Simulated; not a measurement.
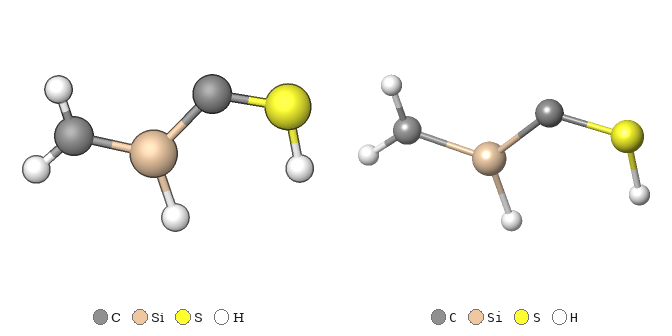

Source: calculation with the program.

Both panels show the same species.

Count the atoms of each element.

C₂H₄SSi, 8 atoms: 2 carbon, 4 hydrogen, 1 sulfur and 1 silicon.

How many atoms are distinct by symmetry?

8: 1 C, 1 Si, 1 C, 1 S, 1 H, 1 H, 1 H, 1 H.

Which point group does it belong to?

Cs.

The PBE0-D4/def2-TZVP run behind this (8 atoms in its input) took 29 s on 2 threads of Arm Neoverse V2. The host was shared, so the time is rough. The program was a development build.
